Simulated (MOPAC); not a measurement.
# HOF (hypofluorous acid) at PM7-HH

Aim: the adiabatic ionisation energy of HOF (hypofluorous acid) at PM7-HH, from 2 runs. 

The calculation is run with MOPAC 23.2.5.

7 further runs of the same task are left out: 7 set aside as unsound or not needed.

### 1 The structure to begin with

The species is HOF (3 atoms), meant as a singlet with charge 0. As SMILES, `OF`. All atoms were displaced at random from a relaxed shape. The run starts from this shape.

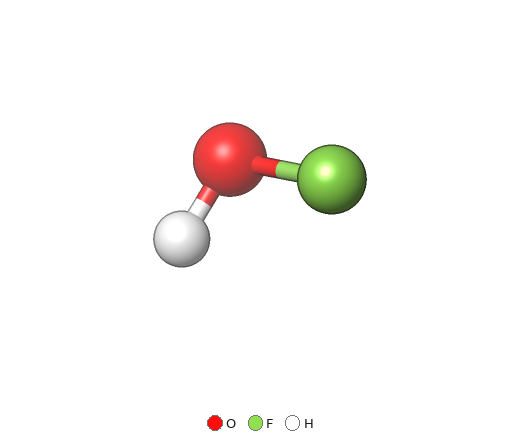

The structure, seen from a chosen angle (oxygen red, fluorine green, hydrogen white).

### 2 A geometry optimisation at PM7-HH

Contents of input.mop:

```
PM7-HH CYCLES=300 GNORM=0.01 DISP BONDS CHARGE=0 PRECISE EF THREADS=1 AUX(PRECISION=6)
FHO charge 0

O 0.422111 1 -0.208249 1 0.217459 1
F -0.209846 1 1.029964 1 0.010264 1
H -0.195394 1 -0.824450 1 -0.234677 1
```

The run is started by

```sh
$ mopac input.mop
```

input.out:

```text
MOPAC v23.2.5
PM7-HH CALCULATION RESULTS
[...]
 *  GNORM      - EXIT WHEN GRADIENT NORM DROPS BELOW 0.010
[...]
           Empirical Formula: H O F  =     3 atoms
      MOLECULAR POINT GROUP   :   Cs
[...]
 CYCLE:     1 TIME:   0.008 TIME LEFT:  2.00D  GRAD.:    33.202 HEAT: -16.96493
[...]
 CYCLE:     8 TIME:   0.000 TIME LEFT:  2.00D  GRAD.:     0.006 HEAT: -17.26017
[...]
     SCF FIELD WAS ACHIEVED
[...]
                              SUM =        -17.26017 KCAL/MOL = FINAL HEAT OF FORMATION
          TOTAL ENERGY            =       -771.10693 EV
          ELECTRONIC ENERGY       =      -1237.13742 EV
          CORE-CORE REPULSION     =        466.03049 EV
          COSMO AREA              =         55.04 SQUARE ANGSTROMS
          COSMO VOLUME            =         36.25 CUBIC ANGSTROMS
          GRADIENT NORM           =          0.00619          =       0.00357 PER ATOM
          IONIZATION POTENTIAL    =         11.775307 EV
          HOMO LUMO ENERGIES (EV) =        -11.775  0.066
          NO. OF FILLED LEVELS    =          7
          MOLECULAR WEIGHT        =         36.0057         POINT GROUP:  Cs
[...]
                             CARTESIAN COORDINATES
   1    O        0.426929833    -0.216079166     0.219259255
   2    F       -0.213785290     1.040908918     0.009413615
   3    H       -0.197490462    -0.840771361    -0.238157577
           Empirical Formula: H O F  =     3 atoms
      MOLECULAR POINT GROUP   :   Cs
[...]
              NET ATOMIC CHARGES AND DIPOLE CONTRIBUTIONS
  ATOM NO.   TYPE          CHARGE      No. of ELECS.   s-Pop       p-Pop
    1          O          -0.292967        6.2930     1.93580     4.35716
    2          F           0.024537        6.9755     1.99453     4.98093
    3          H           0.268430        0.7316     0.73157
 DIPOLE           X         Y         Z       TOTAL
 POINT-CHG.    -0.881    -0.657    -0.614     1.259
 HYBRID        -0.140    -0.141    -0.103     0.224
 SUM           -1.021    -0.798    -0.717     1.481
[...]
 * JOB ENDED NORMALLY *
[...]
```

Wall time 0.04 s (1 thread of AMD EPYC 9R45 (Zen 5), shared host).

Step by step:

```tsv
step	energy from the first frame kept (eV)	largest force (eV/Å)
0	0.0000	1.0134
1	-0.0066	0.7353
2	-0.0122	0.1874
3	-0.0127	0.0564
4	-0.0128	0.0173
5	-0.0128	0.0109
6	-0.0128	0.0020
7	-0.0128	0.0002
```

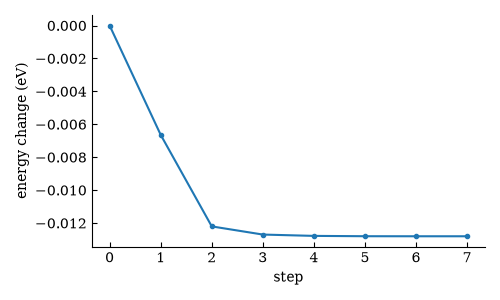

Energy along the run.

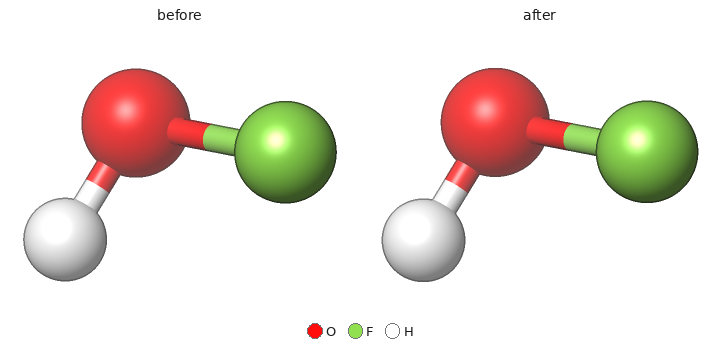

Before and after, at one scale.

After the run. Bond lengths: O1–F2 1.426 Å, O1–H3 0.995 Å. Angles: F2–O1–H3 101.8°.

### 3 The doublet cation: a geometry optimisation at PM7-HH

Contents of input.mop:

```
DISP CYCLES=300 GNORM=0.05 CHARGE=1 PM7-HH THREADS=1 AUX(PRECISION=6)
PM7-HH optimise

O 0.426930 1 -0.216079 1 0.219259 1
F -0.213785 1 1.040909 1 0.009414 1
H -0.197490 1 -0.840771 1 -0.238158 1
```

The run is started by

```sh
$ mopac input.mop
```

input.out:

```text
MOPAC v23.2.5
PM7-HH CALCULATION RESULTS
[...]
 *  GNORM      - EXIT WHEN GRADIENT NORM DROPS BELOW 0.050
[...]
           Empirical Formula: H O F  =     3 atoms
      MOLECULAR POINT GROUP   :   Cs
[...]
 CYCLE:     1 TIME:   0.008 TIME LEFT:  2.00D  GRAD.:    56.289 HEAT:  249.6176
[...]
 CYCLE:    10 TIME:   0.000 TIME LEFT:  2.00D  GRAD.:     0.037 HEAT:  248.2303
[...]
     SCF FIELD WAS ACHIEVED
[...]
                              SUM =        248.23025 KCAL/MOL = FINAL HEAT OF FORMATION
          TOTAL ENERGY            =       -759.59418 EV
          ELECTRONIC ENERGY       =      -1219.91862 EV
          CORE-CORE REPULSION     =        460.32443 EV
          COSMO AREA              =         55.81 SQUARE ANGSTROMS
          COSMO VOLUME            =         36.82 CUBIC ANGSTROMS
          GRADIENT NORM           =          0.03681          =       0.02125 PER ATOM
          IONIZATION POTENTIAL    =         23.269826 EV
          ALPHA SOMO LUMO (EV)    =        -23.270 -9.088
          BETA  SOMO LUMO (EV)    =        -23.807-11.233
          NO. OF ALPHA ELECTRONS  =          7
          NO. OF BETA  ELECTRONS  =          6
          MOLECULAR WEIGHT        =         36.0057         POINT GROUP:  Cs
[...]
                             CARTESIAN COORDINATES
   1    O        0.432961442    -0.211772309     0.223441132
   2    F       -0.214293439     1.049653063     0.010306659
   3    H       -0.219313144    -0.895893022    -0.258696095
           Empirical Formula: H O F  =     3 atoms
      MOLECULAR POINT GROUP   :   Cs
[...]
              NET ATOMIC CHARGES AND DIPOLE CONTRIBUTIONS
  ATOM NO.   TYPE          CHARGE      No. of ELECS.   s-Pop       p-Pop
    1          O           0.463673        5.5363     1.95790     3.57843
    2          F           0.216095        6.7839     1.99725     4.78665
    3          H           0.320231        0.6798     0.67977
 DIPOLE           X         Y         Z       TOTAL
 POINT-CHG.     0.053    -2.848    -0.358     2.871
 HYBRID        -0.111    -0.108    -0.081     0.175
 SUM           -0.058    -2.956    -0.439     2.989
[...]
                    (S**2)  =    0.761360
[...]
 * JOB ENDED NORMALLY *
[...]
```

Run time: 0.04 s. Hardware: 1 thread of AMD EPYC 9R45 (Zen 5), shared host.

Steps, from the record of the run:

```tsv
step	energy from the first frame kept (eV)	largest force (eV/Å)
0	0.0000	1.7797
1	-0.0501	0.7436
2	-0.0594	0.1803
3	-0.0599	0.0806
4	-0.0601	0.0340
5	-0.0602	0.0103
6	-0.0602	0.0025
7	-0.0602	0.0018
8	-0.0602	0.0019
9	-0.0602	0.0011
```

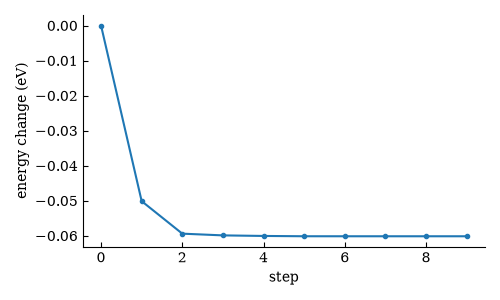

Energy along the run.

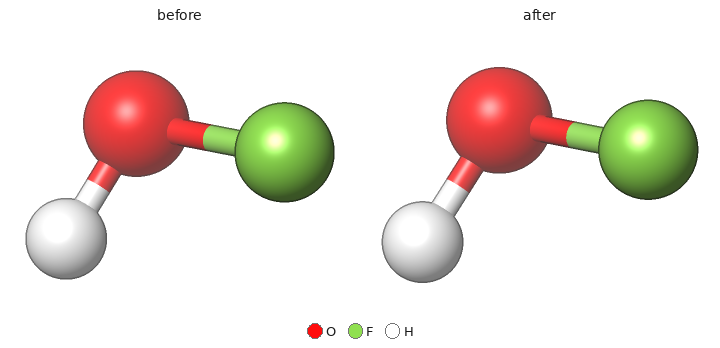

Before and after, at one scale.

After the run. Bond lengths: O1–F2 1.434 Å, O1–H3 1.061 Å. Angles: F2–O1–H3 102.8°.

### 4 Summary of results

At PM7-HH:

```
                                                               quantity           value
                                 run 1, PM7-HH: total energy at the end    -28.33766 Eh
                                           run 1, PM7-HH: dipole moment          1.48 D
                                             run 1, PM7-HH: HOMO energy       -11.78 eV
                                             run 1, PM7-HH: LUMO energy         0.07 eV
                                           run 1, PM7-HH: HOMO–LUMO gap        11.84 eV
                                       run 1, PM7-HH: dispersion energy    -0.03 kJ/mol
                                       run 1, PM7-HH: heat of formation  -17.3 kcal/mol
                                doublet cation: total energy at the end    -27.91457 Eh
                             doublet cation: HOMO energy (over α and β)       -23.27 eV
                                      doublet cation: dispersion energy    -0.03 kJ/mol
                                      doublet cation: heat of formation  248.2 kcal/mol
                                                   doublet cation: ⟨S²⟩           0.761
adiabatic ionisation energy (to the doublet cation, no zero-point term)       11.513 eV
```

**Reading.** The adiabatic ionisation energy (to the doublet cation, no zero-point term) is 11.51 eV (265 kcal/mol). The optimisation (run 1, PM7-HH) took 7 steps and changed the energy by -0.013 eV. The optimisation (doublet cation) took 9 steps and changed the energy by -0.060 eV.
